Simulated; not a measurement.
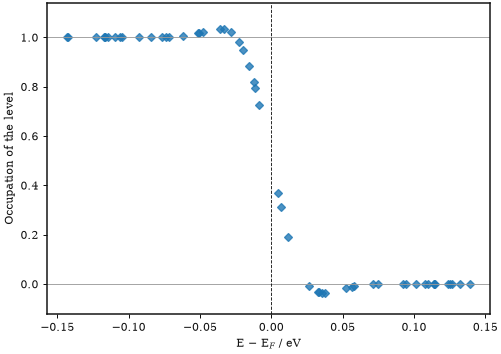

Occupations of the one-electron levels of the k mesh against their energy, from a run on PrBPd₃, space group P1, 5 atoms in the cell, with the program.

**Name the smearing function and its width.**

Methfessel-Paxton smearing with a width of 0.03 eV. The occupations overshoot on both sides, up to 1.035 below the Fermi level and down to −0.035 above it; for the first-order scheme these extremes (±0.035) lie 1.22 widths, here 0.04 eV, from the Fermi level.

Time and hardware: the run behind this (5 atoms in its input) needed 4.2 min of wall time on one thread of Intel Xeon Platinum 8488C (Sapphire Rapids). The host was shared, and the program was a development build.
